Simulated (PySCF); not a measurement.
# C3H8S (2-propanethiol) at 5 levels

We compute a comparison of 5 runs (HF/pcseg-1, HF/aug-cc-pVDZ, B3LYP/6-31G*, TPSSh/def2-SVP, CCSD(T)/def2-SVP) of C3H8S (2-propanethiol). 

The calculation is run with PySCF 2.14.0.

### Step 1. The system as given

C3H8S: 12 atoms, total charge 0, spin state singlet. As SMILES, `CC(C)S`. The shape is that of a PBE0-D4/def2-TZVP optimisation. This is one conformer, not always the lowest.

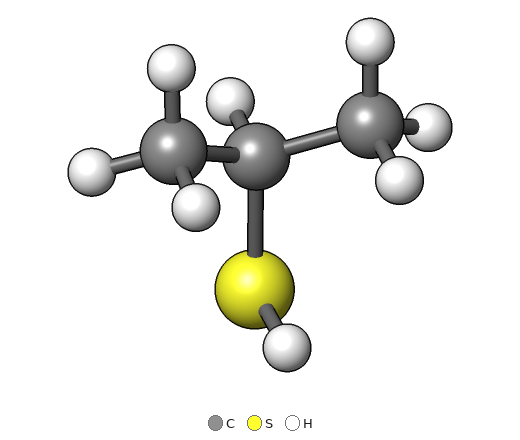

The structure, seen from a chosen angle (carbon grey, sulfur yellow, hydrogen white).

### Step 2. Energy and forces at HF/pcseg-1 (run 1)

input.py reads:

```python
# CC(C)S
from pyscf import gto

mol = gto.Mole()
mol.atom = '''
C     -1.357201     1.706990    -1.219818
C      0.433125    -0.494352    -0.801433
C      1.888592    -0.262861     1.658802
S     -1.178622    -3.526229    -1.058814
H     -2.354977     1.532001    -3.014113
H     -2.766748     1.793161     0.289317
H     -0.317285     3.494671    -1.213771
H      1.776154    -0.579201    -2.374063
H      2.965358     1.502710     1.697541
H      0.593752    -0.246231     3.269604
H      3.195527    -1.836247     1.908245
H     -2.731977    -3.188913     0.922564
'''
mol.basis = 'pcseg-1'
mol.charge = 0
mol.unit = 'bohr'
mol.verbose = 3
mol.max_memory = 1860
mol.build()

hf = mol.RHF()
hf.conv_tol = 1e-10
hf.kernel()
if not hf.converged:
    hf = hf.newton().run(hf.mo_coeff, hf.mo_occ)

energy = hf.e_tot
print('Final energy', energy)
grad = hf.nuc_grad_method().kernel()
hf.analyze()
```

Started as:

```console
$ OMP_NUM_THREADS=1 python input.py
```

The program printed:

```text
converged SCF energy = -515.730352612856
[... 24 lines left out ...]
MO #15  energy= -0.581285915631847 occ= 2
[... 16 lines left out ...]
MO #32  energy= 0.35154579664048   occ= 0
[... 16 lines left out ...]
MO #49  energy= 0.893112218754882  occ= 0
[... 16 lines left out ...]
MO #66  energy= 1.97187174350046   occ= 0
[... 16 lines left out ...]
MO #83  energy= 2.67563657348935   occ= 0
[... 16 lines left out ...]
MO #100 energy= 3.69061275749559   occ= 0
[... 13 lines left out ...]
Dipole moment(X, Y, Z, Debye):  0.30522,  1.70722,  0.82369
```

Wall time 9.6 s (1 thread of Arm Neoverse V2, shared host); peak memory 0.21 GiB.

### Step 3. Energy and gradient at HF/aug-cc-pVDZ (run 2)

calc.py reads:

```python
from pyscf import gto, scf

mol = gto.M(
    atom='''
C     -0.718200     0.903300    -0.645500
C      0.229200    -0.261600    -0.424100
C      0.999400    -0.139100     0.877800
S     -0.623700    -1.866000    -0.560300
H     -1.246200     0.810700    -1.595000
H     -1.464100     0.948900     0.153100
H     -0.167900     1.849300    -0.642300
H      0.939900    -0.306500    -1.256300
H      1.569200     0.795200     0.898300
H      0.314200    -0.130300     1.730200
H      1.691000    -0.971700     1.009800
H     -1.445700    -1.687500     0.488200
''',
    basis='aug-cc-pvdz',
    verbose=4,
    max_memory=1860,
    charge=0,
)

mf = scf.RHF(mol)
mf.conv_tol = 1e-10
mf.kernel()
if not mf.converged:
    mf = mf.newton().run(mf.mo_coeff, mf.mo_occ)

etot = mf.e_tot
print('E(%s) = %.9f' % ('HF', etot))
grad = mf.nuc_grad_method().kernel()
mf.analyze()
```

Started as:

```console
$ OMP_NUM_THREADS=1 python calc.py
```

The program printed:

```text
PySCF version 2.14.0

[... 107 lines left out ...]
MO #18  energy= -0.498077014368731 occ= 2
[... 29 lines left out ...]
MO #48  energy= 0.307483776916231  occ= 0
[... 29 lines left out ...]
MO #78  energy= 0.630122633872857  occ= 0
[... 29 lines left out ...]
MO #108 energy= 1.19296655265696   occ= 0
[... 29 lines left out ...]
MO #138 energy= 2.10896999016391   occ= 0
[... 29 lines left out ...]
MO #168 energy= 3.25266575543764   occ= 0
[... 183 lines left out ...]
Dipole moment(X, Y, Z, Debye):  0.39278,  1.66895,  0.69883
```

Wall time 38 s (1 thread of Arm Neoverse V2, shared host); peak memory 0.87 GiB.

Runs 3 to 4 aren't shown in full; the table further down has their settings and results.

### Step 4. A single-point energy at CCSD(T)/def2-SVP (run 5)

input.xyz reads:

```xyz
12
C3H8S
C     -0.718200     0.903300    -0.645500
C      0.229200    -0.261600    -0.424100
C      0.999400    -0.139100     0.877800
S     -0.623700    -1.866000    -0.560300
H     -1.246200     0.810700    -1.595000
H     -1.464100     0.948900     0.153100
H     -0.167900     1.849300    -0.642300
H      0.939900    -0.306500    -1.256300
H      1.569200     0.795200     0.898300
H      0.314200    -0.130300     1.730200
H      1.691000    -0.971700     1.009800
H     -1.445700    -1.687500     0.488200
```

run.py reads:

```python
from pyscf import gto, cc

mol = gto.Mole()
mol.atom = 'input.xyz'
mol.verbose = 4
mol.max_memory = 1860
mol.basis = 'def2-svp'
mol.spin = 0
mol.build()

myscf = mol.RHF()
myscf.conv_tol = 1e-10
myscf.kernel()
if not myscf.converged:
    myscf = myscf.newton().run(myscf.mo_coeff, myscf.mo_occ)

mycc = cc.CCSD(myscf, frozen=8)
mycc.kernel()
e_t = mycc.ccsd_t()
energy = mycc.e_tot + e_t
print('Final energy', energy)
myscf.analyze()
```

Started as:

```console
$ OMP_NUM_THREADS=1 python run.py
```

The program printed:

```text
PySCF version 2.14.0

[... 110 lines left out ...]
MO #5   energy= -8.94037079021457  occ= 2
[... 18 lines left out ...]
MO #24  energy= 0.217678141665896  occ= 0
[... 18 lines left out ...]
MO #43  energy= 0.854195189325186  occ= 0
[... 18 lines left out ...]
MO #62  energy= 1.41796328263268   occ= 0
[... 18 lines left out ...]
MO #81  energy= 2.25218799950625   occ= 0
[... 18 lines left out ...]
MO #100 energy= 3.41181509450661   occ= 0
[... 115 lines left out ...]
Dipole moment(X, Y, Z, Debye):  0.25375,  1.52037,  0.75389
```

It took 57 s on 1 thread of Arm Neoverse V2, shared host; peak memory 0.65 GiB.

### Step 5. All runs side by side

```tsv
run	level	integration grid	task	energy (Eh)	dipole moment (D) of the reference	HOMO energy (eV)	LUMO energy (eV)	wall time
1	HF/pcseg-1	–	gradient	-515.730353	1.92	-9.68	3.76	9.6 s
2	HF/aug-cc-pVDZ	–	gradient	-515.810035	1.85	-9.61	0.97	38 s
3	B3LYP/6-31G* (spherical functions)	5	gradient	-517.323169	1.80	-6.33	0.84	27 s
4	TPSSh/def2-SVP	5	gradient	-517.150487	1.65	-5.93	0.70	73 s
5	CCSD(T)/def2-SVP	–	energy	-516.234149	1.72	-9.54	4.36	57 s
```

### Step 6. Outcome

| quantity | value |
| --- | --- |
| run 5: total energy | -516.23415 Eh |
| run 5: dipole moment (Hartree–Fock density) | 1.72 D |
| run 5: HOMO energy (Hartree–Fock orbitals) | -9.54 eV |
| run 5: LUMO energy (Hartree–Fock orbitals) | 4.36 eV |
| run 5: HOMO–LUMO gap (Hartree–Fock orbitals) | 13.91 eV |
| run 5: correlation energy (8 core orbitals frozen) | -650.8 mEh |
| run 5: (T) correction | -18.50 mEh |
| run 5: T1 diagnostic | 0.008 |

What this shows: Over runs 1, 2, 3, 4 the dipole moment (its size) runs from 1.65 D (TPSSh/def2-SVP) to 1.92 D (HF/pcseg-1). The two ends differ in method and basis. Over runs 1, 2, 3, 4 the HOMO–LUMO gap runs from 6.63 eV (TPSSh/def2-SVP) to 13.43 eV (HF/pcseg-1). Totals of different functionals can't be ranked against each other. All runs together took 3.4 min, the longest 73 s.
